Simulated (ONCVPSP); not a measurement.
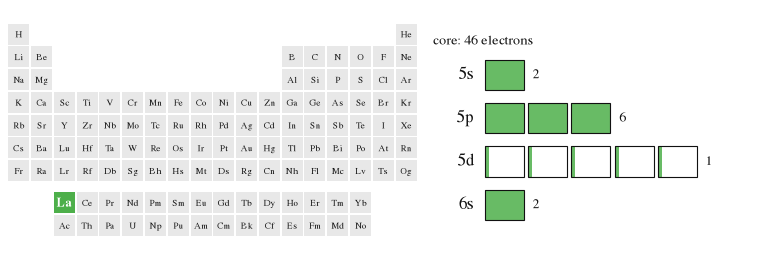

**Figure 1.** Left, the place of lanthanum in the periodic table; right, the valence shells of the reference configuration: a box for each of the 2l + 1 orbitals, shaded by the share of the shell that is filled, with the electron count at the right.

**Pseudopotential generation, with input and output: La**

- system: lanthanum (La, Z = 57), core [Kr] 4d10, reference valence 5s2 5p6 5d1 6s2, valence charge 11.
- method: ONCV potential, BLYP, scalar-relativistic, made with ONCVPSP 4.0.1

## Results in brief

- outcome: generated, with a ghost state
- cutoffs needed: 14 Ha and 37 Ha (the cutoffs at which the residual kinetic energy of the hardest occupied pseudo-wave falls to 1 and 0.1 mHa per electron); the channels without a valence shell are harder: f needs 98 Ha for 1 mHa
- ghost test: GHOST(-) flagged for s at -114.3 eV, p at -37.7 eV; GHOST(+) flagged for f at 97.5 eV
- configuration tests: 1 of 4 tests not solved
- largest excitation error among the tests solved: -3.6 meV (all-electron minus pseudo) for 5s2 5p6 5d1 6s0
- range over which the phases arctan(r R′/R) at the test radius agree within 0.05 rad (a looser test near the poles than one of phase shifts): s: up to about 4.3 Ha; p: from about -1.2 Ha upwards; d: up to about 2.5 Ha; f: between about -0.2 and 0.0 Ha
- hardware: 1 CPU thread, shared host
- wall time: 4.3 s

## Remarks

The potential has a bound ghost state, so it can't be used as it stands. Warnings of the program, in the generation or the tests: wellstate: localized bound state found for n= 4 l= 3; psatom: WARNING lschvkbb convergence error n,l,iter= 3 1 2.

## The input
```
# ATOM AND REFERENCE CONFIGURATION
# atsym  z   nc   nv     iexc    psfile
  La 57.00    9    4  -106131      upf
#
#   n    l    f
    1    0    2.00
    2    0    2.00
    2    1    6.00
    3    0    2.00
    3    1    6.00
    3    2   10.00
    4    0    2.00
    4    1    6.00
    4    2   10.00
    5    0    2.00
    5    1    6.00
    5    2    1.00
    6    0    2.00
#
# PSEUDOPOTENTIAL AND OPTIMIZATION
# lmax
    3
#
#   l,   rc,      ep,       ncon, nbas, qcut
    0    2.28    0.00    4    9    3.80
    1    1.58    0.00    4    8    5.50
    2    2.32    0.00    4    7    3.40
    3    2.38    0.38    3    8    4.00
#
# LOCAL POTENTIAL
# lloc, lpopt,  rc(5),   dvloc0
    4    5    1.10    1.00
#
# VANDERBILT-KLEINMAN-BYLANDER PROJECTORs
# l, nproj, debl
    0    2    1.80
    1    1    0.70
    2    2    0.90
    3    1    1.20
#
# MODEL CORE CHARGE
# icmod, fcfact, rcfact
    0    0.00    0.00
#
# LOG DERIVATIVE ANALYSIS
# epsh1, epsh2, depsh
   -3.00    5.00    0.02
#
# OUTPUT GRID
# rlmax, drl
    6.00    0.01
#
# TEST CONFIGURATIONS
# ncnf
    4
# nvcnf
#   n    l    f
    4
    5    0    2.00
    5    1    6.00
    5    2    1.00
    6    0    1.00
#
    4
    5    0    2.00
    5    1    6.00
    5    2    1.00
    6    0    0.00
#
    4
    5    0    2.00
    5    1    6.00
    5    2    0.00
    6    0    0.00
#
    5
    5    0    2.00
    5    1    6.00
    5    2    1.00
    6    0    0.00
    6    1    1.00
#
```

Run as:
```bash
oncvpsp.x < La.dat > La.out
```

## Log (extracts)
```
ONCVPSP  (Optimized Norm-Conservinng Vanderbilt PSeudopotential)
scalar-relativistic version 4.0.1

#   n    l    f        energy (Ha)
    1    0    2.00    -1.4243161E+03
    2    0    2.00    -2.2673004E+02
    2    1    6.00    -2.0321590E+02
    3    0    2.00    -4.8478056E+01
    3    1    6.00    -4.0971250E+01
    3    2   10.00    -3.0183730E+01
    4    0    2.00    -9.7765884E+00
    4    1    6.00    -7.3356242E+00
    4    2   10.00    -3.8051067E+00
    5    0    2.00    -1.4221933E+00
    5    1    6.00    -8.1364889E-01
    5    2    1.00    -1.0642463E-01
    6    0    2.00    -1.2937987E-01

Reference configufation results
  iterations    28
  all-electron total energy (Ha)   -8.49401755D+03

Begin loop to  construct optimized pseudo wave functions
and semi-local pseudopoentials for all angular momenta

Calculating optimized projector #   1

 for l=   0

    Fraction of norm inside rc  0.913769
    Optimizing pswf for qcut=   3.80 a_B^-1,  ecut=   7.24 Ha
    Residual kinetic energy error=  6.49D-04 Ha

    Energy error per electron        Cutoff
         Ha          eV             Ha
         0.01000     0.27211        4.42
         0.00100     0.02721        7.03
         0.00010     0.00272       37.02
         0.00001     0.00027       47.89

Calculating optimized projector #   2

 for l=   0

    Fraction of norm inside rc  0.053809
    Optimizing pswf for qcut=   3.80 a_B^-1,  ecut=   7.24 Ha
    Residual kinetic energy error=  3.63D-04 Ha

    Energy error per electron        Cutoff
         Ha          eV             Ha
         0.01000     0.27211        1.92
         0.00100     0.02721        6.29
         0.00010     0.00272       11.87
         0.00001     0.00027       36.11

Calculating optimized projector #   1

 for l=   1

    Fraction of norm inside rc  0.378685
    Optimizing pswf for qcut=   5.51 a_B^-1,  ecut=  15.19 Ha
    Residual kinetic energy error=  3.43D-04 Ha

    Energy error per electron        Cutoff
         Ha          eV             Ha
         0.01000     0.27211       10.07
         0.00100     0.02721       13.69
         0.00010     0.00272       22.52
         0.00001     0.00027       52.95

   Wellstate for l =  2  n =  6
     eigenvalue =   0.7936
     asymptotic potential =   1.2936
     half-point radius =  4.2807

Calculating optimized projector #   1

 for l=   2

    Fraction of norm inside rc  0.348811
    Optimizing pswf for qcut=   3.40 a_B^-1,  ecut=   5.76 Ha
    Residual kinetic energy error=  9.16D-04 Ha

    Energy error per electron        Cutoff
         Ha          eV             Ha
         0.01000     0.27211        4.09
         0.00100     0.02721        5.67
         0.00010     0.00272       10.08
         0.00001     0.00027       22.12

Calculating optimized projector #   2

 for l=   2

    Fraction of norm inside rc  0.243889
    Optimizing pswf for qcut=   3.40 a_B^-1,  ecut=   5.76 Ha
    Residual kinetic energy error=  3.40D-03 Ha

    Energy error per electron        Cutoff
         Ha          eV             Ha
         0.01000     0.27211        4.95
         0.00100     0.02721        6.64
         0.00010     0.00272       10.33
         0.00001     0.00027       14.28

WARNING wellstate: localized bound state found for n= 4 l= 3
WARNING this state with energy -0.15130554
WARNING will be used for the first projector

Calculating optimized projector #   1

 for l=   3

    Fraction of norm inside rc  0.939777
    Optimizing pswf for qcut=   4.00 a_B^-1,  ecut=   8.00 Ha
    Residual kinetic energy error=  2.54D-01 Ha

    Energy error per electron        Cutoff
         Ha          eV             Ha
         0.01000     0.27211       51.52
         0.00100     0.02721       98.35

Construct Vanderbilt / Kleinmman-Bylander projectors

B matrix Hermiticity error, ll=   0
   1   2    8.7137E-05

  Orthonormal projector coefficients  1.1741E+01  1.2891E+00

B matrix Hermiticity error, ll=   2
   1   2    6.0372E-05

  Orthonormal projector coefficients  4.9680E+00  3.7936E-01

Pseudoatom total energy  -31.517974

Diagnostic tests using Vanderbilt-Kleinman-Bylander pseudopotentials
  1 or more projectors used as specified by nproj input data

   l    rcore       rmatch      e in        delta e   norm test  slope test

   0   2.2902609   2.3597981  -1.4221933   0.0000005   1.0001104   1.0001095
   0   2.2902609   2.3597981  -0.1293799   0.0000015   1.0000263   1.0000226

   1   1.5805569   1.6285461  -0.8136489  -0.0000028   1.0000025   1.0001007

   2   2.3317334   2.4025299  -0.1064246   0.0000013   1.0000308   1.0000385
   2   2.3317334   2.4025299   0.7935754   0.0000006   1.0001675   1.0001675

   3   2.3882007   2.4607116  -0.1513055  -0.0008358   0.9973013   0.9959138

 Testing for bound ghosts
   n   l    E NL Schr. Eq   E Basis Diag.   E Cutoff

       0                       -4.198727     66.80  WARNING - GHOST(-)
   1   0       -1.422193       -1.422192     66.80
   2   0       -0.129378       -0.097258     66.80

       1                       -1.384233     88.38  WARNING - GHOST(-)
   2   1       -0.813652       -0.811205     88.38

   3   2       -0.106423       -0.099968     47.27

   4   3       -0.152141       -0.140868     52.09

 Testing for highly-localized positive-energy ghosts
       l    <radius>/rc     E Basis Diag.   E Cutoff

       3        0.850390        3.581565     52.09  WARNING - GHOST(+)

Test configuration 0

   n   l     f        eae           eps        diff
   1   0  2.0000-1424.31606720
   2   0  2.0000 -226.73004439
   2   1  6.0000 -203.21590217
   3   0  2.0000  -48.47805577
   3   1  6.0000  -40.97124989
   3   2 10.0000  -30.18372951
   4   0  2.0000   -9.77658841
   4   1  6.0000   -7.33562419
   4   2 10.0000   -3.80510672
   5   0  2.0000   -1.42219332   -1.42219286    4.59D-07
   5   1  6.0000   -0.81364889   -0.81365169   -2.80D-06
   5   2  1.0000   -0.10642463   -0.10642333    1.30D-06
   6   0  2.0000   -0.12937987   -0.12937839    1.48D-06

    Total energies and differences
      AE_ref= -8.49401755D+03  AE_tst= -8.49401755D+03  dif=  0.00D+00
      PS_ref= -3.15179743D+01  PS_tst= -3.15179743D+01  dif=  2.84D-14
      PSP excitation error= -2.84D-14

Test configuration 1

   n   l     f        eae           eps        diff
   1   0  2.0000-1424.53421221
   2   0  2.0000 -226.94745203
   2   1  6.0000 -203.43333726
   3   0  2.0000  -48.69545232
   3   1  6.0000  -41.18864583
   3   2 10.0000  -30.40109956
   4   0  2.0000   -9.99366142
   4   1  6.0000   -7.55263120
   4   2 10.0000   -4.02194381
   5   0  2.0000   -1.63740346   -1.63789943   -4.96D-04
   5   1  6.0000   -1.02785691   -1.02812628   -2.69D-04
   5   2  1.0000   -0.30735890   -0.30734801    1.09D-05
   6   0  1.0000   -0.30607178   -0.30608573   -1.40D-05

    Total energies and differences
      AE_ref= -8.49401755D+03  AE_tst= -8.49380184D+03  dif=  2.16D-01
      PS_ref= -3.15179743D+01  PS_tst= -3.13022247D+01  dif=  2.16D-01
      PSP excitation error= -4.00D-05

Test configuration 2

   n   l     f        eae           eps        diff
   1   0  2.0000-1424.79083691
   2   0  2.0000 -227.20304310
   2   1  6.0000 -203.68896295
   3   0  2.0000  -48.95089374
   3   1  6.0000  -41.44408607
   3   2 10.0000  -30.65652756
   4   0  2.0000  -10.24831517
   4   1  6.0000   -7.80714976
   4   2 10.0000   -4.27613833
   5   0  2.0000   -1.88781038   -1.88911612   -1.31D-03
   5   1  6.0000   -1.27580843   -1.27654984   -7.41D-04
   5   2  1.0000   -0.53697006   -0.53696294    7.12D-06

    Total energies and differences
      AE_ref= -8.49401755D+03  AE_tst= -8.49339902D+03  dif=  6.19D-01
      PS_ref= -3.15179743D+01  PS_tst= -3.08993079D+01  dif=  6.19D-01
      PSP excitation error= -1.31D-04

Test configuration 3

   n   l     f        eae           eps        diff
   1   0  2.0000-1425.18143684
   2   0  2.0000 -227.59738564
   2   1  6.0000 -204.08310361
   3   0  2.0000  -49.34307885
   3   1  6.0000  -41.83626890
   3   2 10.0000  -31.04923870
   4   0  2.0000  -10.63654811
   4   1  6.0000   -8.19499295
   4   2 10.0000   -4.66332634
   5   0  2.0000   -2.25892658   -2.26066395   -1.74D-03
   5   1  6.0000   -1.63597858   -1.63679838   -8.20D-04

    Total energies and differences
      AE_ref= -8.49401755D+03  AE_tst= -8.49270570D+03  dif=  1.31D+00
      PS_ref= -3.15179743D+01  PS_tst= -3.02060099D+01  dif=  1.31D+00
      PSP excitation error= -1.13D-04

Test configuration 4

psatom: WARNING lschvkbb convergence error n,l,iter=   3   1   2
ea(ii),et,emin,emax -3.697498E-01 -4.067248E-01 -4.067248E-01 -4.067248E-01
run_config: WARNING for fully non-local PS atom, stg. 2
 WARNING no output for configuration 5
```

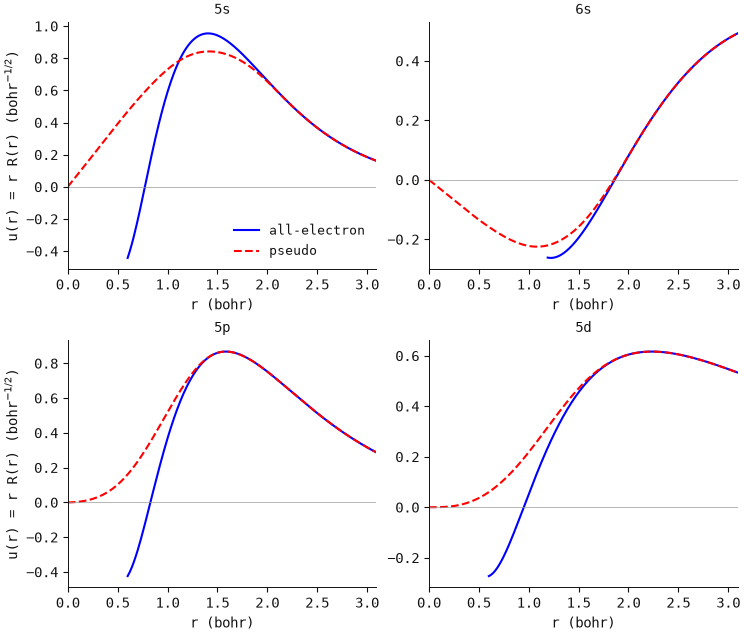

**Figure 2.** All-electron valence functions (solid) with their pseudo partners (dashed). The innermost oscillations of some all-electron curves aren't drawn. Reference configuration 5s2 5p6 5d1 6s2.

- Matching radii: 5s at 2.28 bohr; 6s at 2.28 bohr; 5p at 1.58 bohr; 5d at 2.32 bohr. The curves merge smoothly, so the plot gives these only roughly.
- Nodes of the pseudo-waves: 5s has no node; 6s has a node at about 1.9 bohr; 5p has no node; 5d has no node. A node in 6s is expected, since a lower shell of the same l is also in the valence and the two must stay orthogonal. The potential isn't sound: its ghost test gives GHOST(-) flagged for s at -114.3 eV, p at -37.7 eV; GHOST(+) flagged for f at 97.5 eV.

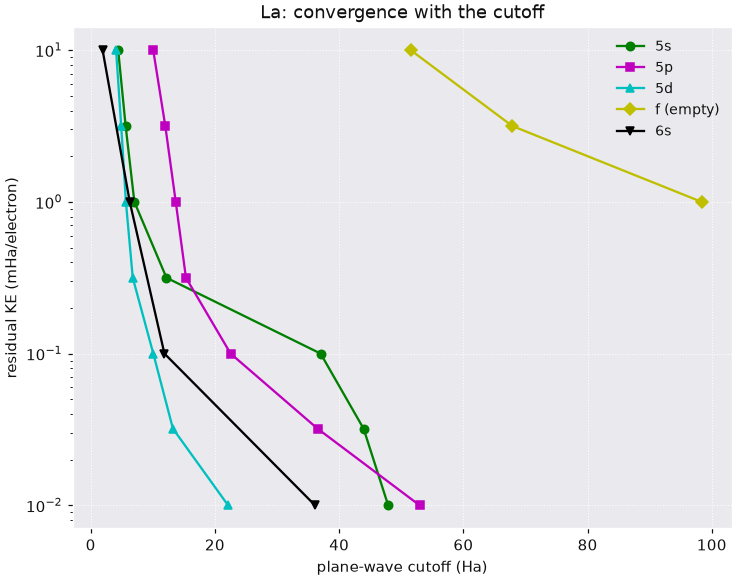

**Figure 3.** Residual kinetic energy of the pseudo-waves (the first of each channel, and further valence shells) beyond the plane-wave cutoff, as the generator prints it.

- Hardest wave at 1 mHa per electron: f (empty), with rc = 2.38 bohr and qcut = 4 1/bohr. The optimisation minimises, but can't always remove, the kinetic energy above qcut²/2 = 8.0 Ha, and a larger rc would as a rule soften the wave at some cost in transferability.
- Cutoffs for 1 mHa per electron: f (empty): 98 Ha; 5p: 14 Ha; 5s: 7.0 Ha; 6s: 6.3 Ha; 5d: 5.7 Ha.
- Cutoffs for the occupied states: 14 Ha for 1 mHa and 37 Ha for 0.1 mHa per electron. The first is set by 5p.

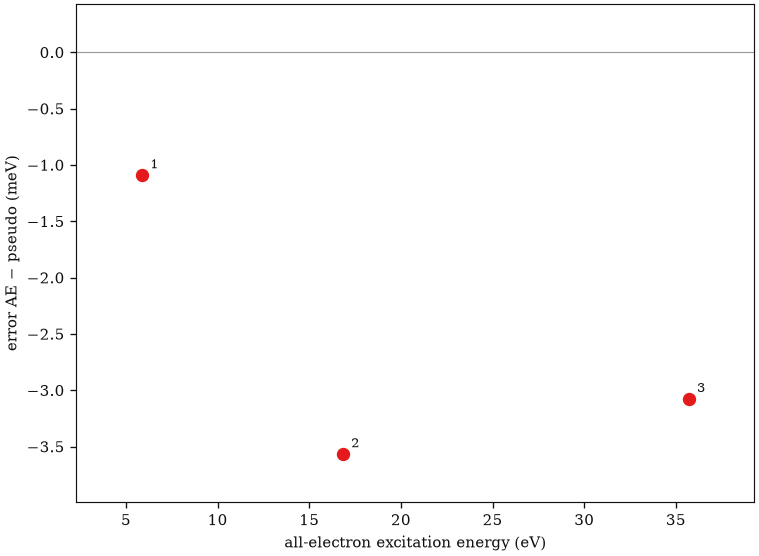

**Figure 4.** Errors, all-electron minus pseudo, of the energies of valence configurations relative to the unpolarised reference 5s2 5p6 5d1 6s2. Points: 1 = 5s2 5p6 5d1 6s1; 2 = 5s2 5p6 5d1 6s0; 3 = 5s2 5p6 5d0 6s0. Not all tests gave a result: 1 of 4 tests not solved.

- Worst configuration: 5s2 5p6 5d1 6s0 (charge +2): the error is -3.6 meV on an all-electron energy of +16.83 eV relative to the reference, or 0.021 %.
- Errors in meV: 5s2 5p6 5d1 6s1: -1.1; 5s2 5p6 5d1 6s0: -3.6; 5s2 5p6 5d0 6s0: -3.1.

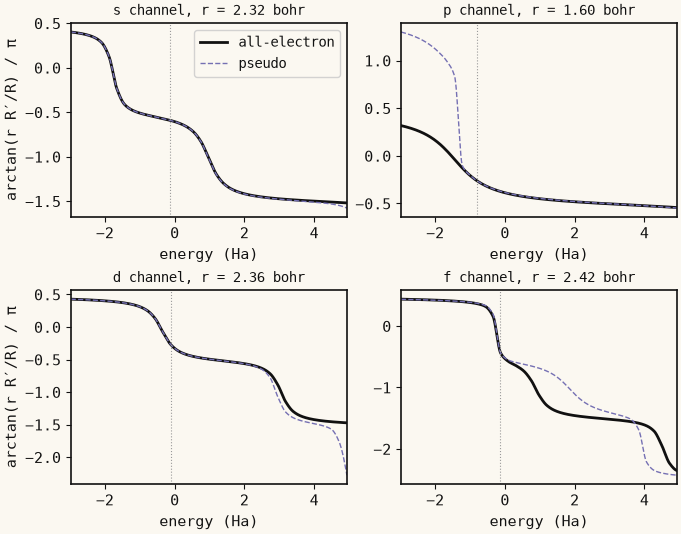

**Figure 5.** Unwrapped phase arctan(r R′/R) in units of π against energy, all-electron (solid) and pseudo (dashed); the pseudo phase is matched to the all-electron one at the reference energy. Here R(r) is the radial function. A near-vertical step is a level narrower than the spacing of the points behind the curves. The dotted line marks the reference energy of the channel.

- First channel to depart above its reference energy: the f channel: its phase error passes 0.05 rad 0.2 Ha above its reference energy, against 2.6 Ha for d.
- Range over which the phases agree within 0.05 rad: s: up to about 4.3 Ha; p: from about -1.2 Ha upwards; d: up to about 2.5 Ha; f: between about -0.2 and 0.0 Ha.
